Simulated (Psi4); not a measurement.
# CCSD/def2-SVPD run of C2H5O− (ethanolate)

Aim: the energy change on altering one bond length of C2H5O− (ethanolate) at CCSD/def2-SVPD, from 2 runs. 

The calculation is run with Psi4 1.11.

4 further runs of the same task are left out: 4 set aside as unsound or not needed. Runs told in other sessions of the task aren't counted.

## (1) The system as given

C2H5O− has 8 atoms, charge -1, and is taken as a singlet. SMILES: `CC[O-]`. Geometry: relaxed at PBE0-D4/def2-TZVPD.

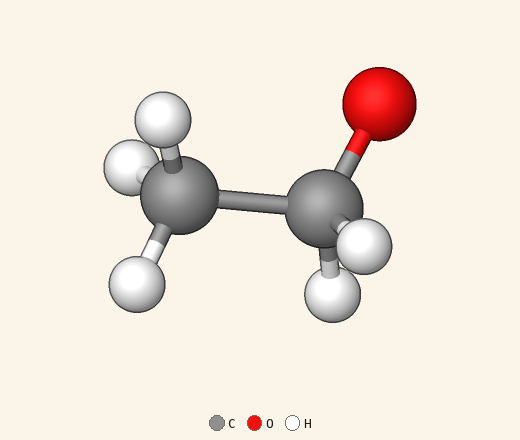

Viewed from a chosen angle; carbon grey, oxygen red, hydrogen white.

## (2) The energy at CCSD/def2-SVPD

Input file job.dat:

```
memory 2200 mb

molecule {
  -1 1
  C     -0.83276451     1.08865232    -0.48756824
  C      0.86094033    -1.08428706     0.49501376
  O      3.20584478    -0.39848655     1.04549098
  H     -2.76610551     0.44289511    -0.92371703
  H      0.00642507     1.90240619    -2.19924437
  H     -0.93104916     2.59026650     0.93787108
  H      0.69819711    -2.61536206    -1.00595791
  H     -0.24146920    -1.92612225     2.13807393
  units bohr
  symmetry c1
  no_reorient
  no_com
}

set basis def2-SVPD
set puream true
set e_convergence 1e-09
set d_convergence 1e-08
set scf_type pk
set num_frozen_docc 3

energy('ccsd')
```

Run with:

```
psi4 -i job.dat -o job.out -n 1
```

job.out:

```text
[...]
  Running in c1 symmetry.
[...]
  Nuclear repulsion =   74.411617366129448
[...]
  Multiplicity = 1
[...]
  Nalpha       = 13
  Nbeta        = 13
[...]
    Number of basis functions: 103
[...]
   @RHF iter   1:  -153.12899599096428   -5.94087e-01   6.18473e-03 DIIS/ADIIS
[...]
   @RHF iter  12:  -153.34707368475418   -3.24007e-12   4.08027e-09 DIIS
[...]
    Orbital Energies [Eh]
    ---------------------
    Doubly Occupied:
       1A    -20.209753     2A    -11.051383     3A    -11.028671
       4A     -1.002038     5A     -0.766228     6A     -0.571334
       7A     -0.406387     8A     -0.384146     9A     -0.320762
      10A     -0.300449    11A     -0.280083    12A     -0.115653
      13A     -0.112361
[...]
  @RHF Final Energy:  -153.34707368475418
   => Energetics <=
    Nuclear Repulsion Energy =             74.4116173661294482
    One-Electron Energy =                -362.4188835483387265
    Two-Electron Energy =                 134.6601924974550855
    Total Energy =                       -153.3470736847541787
[...]
 Multipole Moments:
 ------------------------------------------------------------------------------------
     Multipole            Electronic (a.u.)      Nuclear  (a.u.)        Total (a.u.)
 ------------------------------------------------------------------------------------
 L = 1.  Multiply by 2.5417464519 to convert [e a0] to [Debye]
 Dipole X            :        -25.1797533           22.5818115           -2.5979418
 Dipole Y            :          3.1261650           -2.7676174            0.3585477
 Dipole Z            :         -8.2106862            7.3556267           -0.8550595
 Magnitude           :                                                    2.7584389
[...]
      * MP2 total energy                      = -153.868655691329792
[...]
      * CCSD total energy                     = -153.897210127683223
[...]
```

Wall time 40 s (1 thread of Intel Xeon Platinum 8488C (Sapphire Rapids), shared host); peak memory 1.2 GiB.

## (3) The distorted shape

Input file calc.py:

```python
import psi4

psi4.set_memory(2200000000)
psi4.set_num_threads(1)
psi4.set_output_file('output.dat', False)

mol = psi4.geometry("""
-1 1
C     -1.157672     1.495955    -0.673964
C      0.455590    -0.573780     0.261950
O      1.696460    -0.210870     0.553250
H     -2.180752     1.154235    -0.904764
H     -0.713592     1.926575    -1.579744
H     -1.209682     2.290575     0.080346
H      0.369470    -1.383990    -0.532330
H     -0.127780    -1.019260     1.131420
symmetry c1
no_reorient
no_com
""")

options = {'basis': 'def2-SVPD', 'reference': 'rhf', 'puream': True, 'e_convergence': 1e-09, 'd_convergence': 1e-08, 'scf_type': 'pk', 'num_frozen_docc': 3}
psi4.set_options(options)

E = psi4.energy('ccsd')
print('E =', round(E, 9))
```

Run with:

```
python calc.py
```

output.dat:

```text
[...]
  Running in c1 symmetry.
[...]
  Nuclear repulsion =   61.494023695761584
[...]
  Multiplicity = 1
[...]
  Nalpha       = 13
  Nbeta        = 13
[...]
    Number of basis functions: 103
[...]
   @RHF iter   1:  -153.05927730019690   -1.31048e+00   5.59745e-03 ADIIS/DIIS
[...]
   @RHF iter  13:  -153.23506198746622   -1.34150e-11   7.90577e-09 DIIS
[...]
    Orbital Energies [Eh]
    ---------------------
    Doubly Occupied:
       1A    -20.335792     2A    -11.173043     3A    -10.993912
       4A     -1.093043     5A     -0.664546     6A     -0.646716
       7A     -0.431242     8A     -0.393062     9A     -0.312195
      10A     -0.309383    11A     -0.289655    12A     -0.212855
      13A     -0.068815
[...]
  @RHF Final Energy:  -153.23506198746622
   => Energetics <=
    Nuclear Repulsion Energy =             61.4940236957615838
    One-Electron Energy =                -335.6096562248731630
    Two-Electron Energy =                 120.8805705416453407
    Total Energy =                       -153.2350619874662243
[...]
 Multipole Moments:
 ------------------------------------------------------------------------------------
     Multipole            Electronic (a.u.)      Nuclear  (a.u.)        Total (a.u.)
 ------------------------------------------------------------------------------------
 L = 1.  Multiply by 2.5417464519 to convert [e a0] to [Debye]
 Dipole X            :        -10.9720406           10.3875448           -0.5844958
 Dipole Y            :        -14.5185468           12.8770190           -1.6415278
 Dipole Z            :         -0.0960913            0.2812744            0.1851831
 Magnitude           :                                                    1.7522961
[...]
      * MP2 total energy                      = -153.775692540485210
[...]
      * CCSD total energy                     = -153.802231469644738
```

The script printed:

```text
E = -153.80223147
```

It took 39 s on 1 thread of Intel Xeon Platinum 8488C (Sapphire Rapids), shared host; peak memory 1.2 GiB.

## (4) Summary of results

At CCSD/def2-SVPD, 3 core orbitals frozen:

```
                                                              quantity          value
                                             first shape: total energy  -153.89721 Eh
                      first shape: HOMO energy (Hartree–Fock orbitals)       -3.06 eV
                      first shape: LUMO energy (Hartree–Fock orbitals)        6.88 eV
    first shape: HOMO–LUMO gap (to an unbound level, set by the basis)        9.94 eV
              first shape: correlation energy (3 core orbitals frozen)     -550.1 mEh
                                            first shape: T1 diagnostic          0.019
                                         distorted shape: total energy  -153.80223 Eh
                  distorted shape: HOMO energy (Hartree–Fock orbitals)       -1.87 eV
                  distorted shape: LUMO energy (Hartree–Fock orbitals)        6.70 eV
distorted shape: HOMO–LUMO gap (to an unbound level, set by the basis)        8.57 eV
          distorted shape: correlation energy (3 core orbitals frozen)     -567.2 mEh
                                        distorted shape: T1 diagnostic          0.026
     energy change with the C1–C2 bond stretched from 1.548 to 2.786 Å       2.585 eV
```

In words: With the C1–C2 bond stretched from 1.548 to 2.786 Å the energy rises by 2.58 eV (249 kJ/mol). The first shape isn't relaxed at this level, so the change isn't measured from a minimum. The T1 diagnostic (distorted shape) of 0.026 is above the customary mark for such species, so a single reference may not serve.
